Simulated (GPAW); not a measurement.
## Property calculation of C₂F₃O

The run: property calculation of C₂F₃O, multiplicity 2, SMILES F[C]1OC1(F)F. Method and program: LDA (PW92)/plane waves, UKS, scalar-relativistic datasets (GPAW 26.7.0).

The geometry comes from this level: GFN2-xTB.

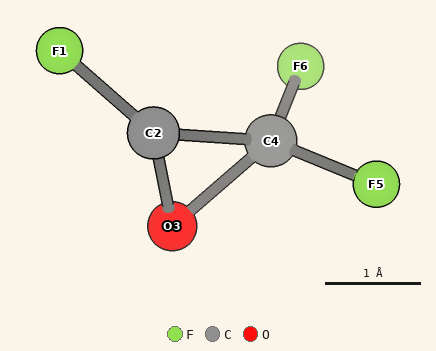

The input geometry (ball-and-stick view, seen at a tilt; atoms are numbered from 1 in the order of the input). Bond lengths as drawn: C–C 1.45 Å, C–F 1.32 to 1.33 Å and C–O 1.38 to 1.39 Å.

### Input file (calc.py)
```python
import numpy as np
from ase.io.zmatrix import parse_zmatrix
from ase.units import Debye
from gpaw import GPAW, PW

system = parse_zmatrix("""
F
C 1 1.322043
O 2 1.378654 1 120.01139
C 3 1.387162 2 63.01331 1 119.24829
F 4 1.32426 3 117.76782 2 111.42574
F 4 1.326202 5 109.2137 3 -135.99361
""")
system.center(vacuum=4.5)
system.set_initial_magnetic_moments([0.166667, 0.166667, 0.166667, 0.166667, 0.166667, 0.166667])

calculator = GPAW(mode=PW(450),
                  xc='LDA',
                  occupations={'name': 'fermi-dirac', 'width': 0.02, 'fixmagmom': True},
                  maxiter=100,
                  symmetry='off',
                  txt='-')
system.calc = calculator

energy = system.get_potential_energy()
print(f'Energy = {energy:.5f} eV')
forces = system.get_forces()
print('Forces (eV/Ang)')
for symbol, f in zip(system.symbols, forces):
    print(f'{symbol:2} {f[0]:9.4f} {f[1]:9.4f} {f[2]:9.4f}')
dipole = system.get_dipole_moment() / Debye
print(f'Dipole: {np.linalg.norm(dipole):.3f} D')
```

Run as:
```bash
python calc.py
```

### Output
```
__  _  _
 | _ |_)|_||  |
 |__||  | ||/\| - 26.7.0

units:  Angstrom and eV
cores:  1
OpenMP: False

Versions:
  Python: 3.12.14
  ASE:    3.29.0
  Numpy:  2.5.5
  Scipy:  1.18.1
  Libxc:  7.0.0

        _gpaw.cpython-312-aarch64-linux-gnu.so

Input parameters:
  mode=PW(ecut=450.00000000000006),
  maxiter=100,
  occupations=Occupations(name='fermi-dirac', width=0.02, fixmagmom=True),
  symmetry=Symmetry(point_group=False, time_reversal=False),
  xc=XC(name='LDA')

Diagonalizing LCAO Hamiltonian
Converting LCAO to pw mode
       .-----------------------------.
      /|                             |
     / |                             |
    /  |                             |
   /   |                             |
  /    |                             |
 *     |                             |
 |     |                             |
 |     |           F                 |
 |     |                             |
 |     |            C  F             |
 |     |            O                |
 |     |       F  C                  |
 |     |                             |
 |     .-----------------------------.
 |    /                             /
 |   /                             /
 |  /                             /
 | /                             /
 |/                             /
 *-----------------------------*

Atoms  # Å, Bohr magnetons
|   | symbol |        x |        y |        z |    initial magnetic moments |
|---|--------|----------|----------|----------|-----------------------------|
| 0 |      F | 4.500000 | 4.723335 | 4.500000 | ( 0.0000,  0.0000,  0.1667) |
| 1 |      C | 5.822043 | 4.723335 | 4.500000 | ( 0.0000,  0.0000,  0.1667) |
| 2 |      O | 6.511607 | 5.917147 | 4.500000 | ( 0.0000,  0.0000,  0.1667) |
| 3 |      C | 6.719749 | 5.069987 | 5.578525 | ( 0.0000,  0.0000,  0.1667) |
| 4 |      F | 7.909402 | 4.500000 | 5.694736 | ( 0.0000,  0.0000,  0.1667) |
| 5 |      F | 6.330714 | 5.514121 | 6.766047 | ( 0.0000,  0.0000,  0.1667) |

Unit cell  # Å
| periodic |         x |         y |         z |   lengths |    angles |
|----------|-----------|-----------|-----------|-----------|-----------|
|       no | 12.409402 |  0.000000 |  0.000000 | 12.409402 | 90.000000 |
|       no |  0.000000 | 10.417147 |  0.000000 | 10.417147 | 90.000000 |
|       no |  0.000000 |  0.000000 | 11.266047 | 11.266047 | 90.000000 |

Number of symmetries: 1
Symmetry operations  # r_c * U_cc + t_c -> r_c
|   | kind |            matrix            |
|---|------|------------------------------|
| 0 |  E   |  1, 0, 0,  0, 1, 0,  0, 0, 1 |

BZ-sampling:
  Number of BZ points: 1
  Number of IBZ points: 1

  Monkhorst-Pack size: [1, 1, 1]
  Monkhorst-Pack shift: [0, 0, 0]

K-points  # in reciprocal-cell coordinates
|   |                                coordinates |     weight |
|---|--------------------------------------------|------------|
| 0 | (  0.00000000,   0.00000000,   0.00000000) | 1.00000000 |

Plane wave coefficients: 15759
Cutoff: 450.00000000000006 eV

Spin-components: 2 (collinear spins)
Bands:           24
Projectors:      30
Spin-degeneracy: 1
Datatype:        float64

  Storage: CPU
  Wave functions: 12_102_912 bytes (12_102_912 per core)
  Projectors: 7_564_320 bytes (7_564_320 per core)

Parallelization:
  kpt:    1
  domain: 1
  band:   1

Density:
  Valence electrons: 35.0
  Components: 2
  Grid points: [63 54 56]
  Charge: 0.0  # |e|

Potential:
  Grid points: [63 54 56]

species:
  F:
    name:    Fluorine
    Z:       9.0
    valence: 7
    core:    2
    charge:  0.0  # [|e|]
    file:    F.LDA.gz
    compensation charges:
      type: gauss
      rc: 0.20  # [Å]
      lmax: 2
    cutoffs:
      filter: 1.14  # [Å]
      core: 0.74  # [Å]
    projectors
    | kind |    occ | energy [eV] | rcut [Å] |
    |------|--------|-------------|----------|
    |   2s |  2.000 |     -29.647 |    0.635 |
    |   2p |  5.000 |     -11.293 |    0.635 |
    |    s |        |      -2.435 |    0.635 |
    |    p |        |      15.918 |    0.635 |
    |    d |        |       0.000 |    0.635 |

    Using partial waves for F as LCAO basis

  C:
    name:    Carbon
    Z:       6.0
    valence: 4
    core:    2
    charge:  0.0  # [|e|]
    file:    C.LDA.gz
    compensation charges:
      type: gauss
      rc: 0.20  # [Å]
      lmax: 2
    cutoffs:
      filter: 1.14  # [Å]
      core: 1.14  # [Å]
    projectors
    | kind |    occ | energy [eV] | rcut [Å] |
    |------|--------|-------------|----------|
    |   2s |  2.000 |     -13.639 |    0.635 |
    |   2p |  2.000 |      -5.414 |    0.635 |
    |    s |        |      13.573 |    0.635 |
    |    p |        |      21.797 |    0.635 |
    |    d |        |       0.000 |    0.635 |

    Using partial waves for C as LCAO basis

  O:
    name:    Oxygen
    Z:       8.0
    valence: 6
    core:    2
    charge:  0.0  # [|e|]
    file:    O.LDA.gz
    compensation charges:
      type: gauss
      rc: 0.21  # [Å]
      lmax: 2
    cutoffs:
      filter: 1.17  # [Å]
      core: 0.83  # [Å]
    projectors
    | kind |    occ | energy [eV] | rcut [Å] |
    |------|--------|-------------|----------|
    |   2s |  2.000 |     -23.752 |    0.688 |
    |   2p |  4.000 |      -9.195 |    0.598 |
    |    s |        |       3.459 |    0.688 |
    |    p |        |      18.016 |    0.598 |
    |    d |        |       0.000 |    0.619 |

    Using partial waves for O as LCAO basis

Reference energy: -12162.389520  # eV

eigensolver:
  PPCG
  Converge bands: occupied
  niter=2

density mixing:
  MSR1-Mixer
  Pratt-step length: 0.05
  Maximum mixing coefficient: 0.75
  Old densities: 10
  SVD Regularization: 0.005
  Good broyden scale: 1.0
  Trust region scale: 1.0
  Backstep threshold: 4.0
  History deletion threshold: 6.0
  Fourier metric: weight=20.0, sigma=0.015

occupation numbers:
  Fixed magnetic moment: 1.000
  Fermi-Dirac:
    width: 0.0200  # eV

poisson solver:
  ecut: 3600.0000000000005  # eV

xc functional:
  name: None

Initialization done in: 1.228 s

convergence criteria:
- Maximum [total energy] change in last 3 cyles: 0.0005 eV / valence electron
- Maximum integral of absolute [dens]ity change: 0.0001 electrons / valence electron
- Maximum integral of absolute [eigenst]ate change: 4e-08 eV^2 / valence electron
maximum number of iterations: 100

SCF iterations
|iter     |     time |      energy | eigst |  dens |  magmom |
|---------|----------|-------------|-------|-------|---------|
|iter:   1| 00:00:02 |  -35.958579 | +0.23 |       |  +0.9990|
|iter:   2| 00:00:04 |  -35.795452 | -1.76 | -0.90 |  +0.9991|
|iter:   3| 00:00:06 |  -35.119631 | -1.16 | -0.94 |  +0.9997|
|iter:   4| 00:00:08 |  -35.144907 | -2.29 | -1.46 |  +0.9999|
|iter:   5| 00:00:10 |  -35.149877 | -2.89 | -1.94 |  +1.0000|
|iter:   6| 00:00:11 |  -35.149584c| -3.45 | -2.21 |  +1.0000|
|iter:   7| 00:00:13 |  -35.149904c| -4.63 | -2.72 |  +1.0000|
|iter:   8| 00:00:15 |  -35.149961c| -5.35 | -3.10 |  +1.0000|
|iter:   9| 00:00:17 |  -35.149969c| -5.99 | -3.53 |  +1.0000|
|iter:  10| 00:00:19 |  -35.149970c| -6.88 | -3.94 |  +1.0000|
|iter:  11| 00:00:21 |  -35.149971c| -7.54c| -4.44c|  +1.0000|

Converged in 11 steps
SCF loop duration: 19.733 s (1.794 s/step)
Energy contributions relative to reference atoms: (reference = -12162.389520)

Energy contributions:
  Kinetic:          28.896485
  Coulomb:         -26.288010
  Zero:              0.638054
  External:          0.000000
  Xc:              -38.396498
  Entropy:          -0.000001
  Spinorbit:         0.000000
  ----------------------------
  Free energy:     -35.149971
  Extrapolated:    -35.149971

dipole moment: (-0.024857, -0.049250, 0.006426)  # |e|*Ang

Total magnetic moment: (0.000000, 0.000000, 1.000002)

Local magnetic moments
|        x |        y |         z |
|----------|----------|-----------|
| 0.000000 | 0.000000 |  0.083699 |  # F    0
| 0.000000 | 0.000000 |  0.258552 |  # C    1
| 0.000000 | 0.000000 |  0.091258 |  # O    2
| 0.000000 | 0.000000 |  0.025958 |  # C    3
| 0.000000 | 0.000000 | -0.001848 |  # F    4
| 0.000000 | 0.000000 |  0.012352 |  # F    5

Fermi levels: -0.614, -8.047
Eigenvalues  # (at kpt = [0.000, 0.000, 0.000])
| band index |      eig [eV] | occ [0-1] |      eig [eV] | occ [0-1] |
|------------|---------------|-----------|---------------|-----------|
|          0 |       -33.156 |     1.000 |       -33.111 |     1.000 |
|        ... |               |           |               |           |
|         10 |       -12.634 |     1.000 |       -12.174 |     1.000 |
|         11 |       -11.868 |     1.000 |       -11.809 |     1.000 |
|         12 |       -11.242 |     1.000 |       -11.187 |     1.000 |
|         13 |       -11.051 |     1.000 |       -10.893 |     1.000 |
|         14 |       -10.680 |     1.000 |       -10.640 |     1.000 |
|         15 |        -9.685 |     1.000 |        -9.431 |     1.000 |
|         16 |        -8.595 |     1.000 |        -8.323 |     1.000 |
|         17 |        -5.898 |     1.000 |        -4.397 |     0.000 |
|         18 |        -0.338 |     0.000 |        -0.269 |     0.000 |
|         19 |         0.465 |     0.000 |         0.560 |     0.000 |
|         20 |         0.695 |     0.000 |         0.737 |     0.000 |
|         21 |         0.785 |     0.000 |         0.865 |     0.000 |
|         22 |         0.974 |     0.000 |         1.048 |     0.000 |
|         23 |         1.128 |     0.000 |         1.153 |     0.000 |

Gap: 4.059 eV
Transition (v -> c):
  (s=1, k=0, n=17, [0.00, 0.00, 0.00]) -> (s=0, k=0, n=18, [0.00, 0.00, 0.00])
No difference between direct/indirect transitions
vacuum-level: 0.363  # V
Energy = -35.14997 eV

Forces  # eV/Ang
|        x |        y |        z |
|----------|----------|----------|
|  0.51062 |  0.19667 | -0.04650 |  # F    0
| -0.29685 | -0.18354 |  0.24822 |  # C    1
| -0.11058 |  0.53244 | -0.25125 |  # O    2
| -0.04959 | -0.95352 |  0.42773 |  # C    3
| -0.20005 |  0.34227 | -0.07738 |  # F    4
|  0.03791 |  0.07196 | -0.41331 |  # F    5

Force computation time: 0.554  # s
Forces (eV/Ang)
F     0.5106    0.1967   -0.0465
C    -0.2968   -0.1835    0.2482
O    -0.1106    0.5324   -0.2513
C    -0.0496   -0.9535    0.4277
F    -0.2000    0.3423   -0.0774
F     0.0379    0.0720   -0.4133
Dipole: 0.267 D
```

### Results in brief

```csv
quantity,value
outcome,converged
energy relative to the program's reference atoms,−35.1500 eV
largest force,1.046 eV/Å
dipole moment,0.27 D
hardware,"1 thread of Arm Neoverse V1, 24 GiB of memory available, shared host"
wall time,22 s
peak memory,0.58 GiB
```
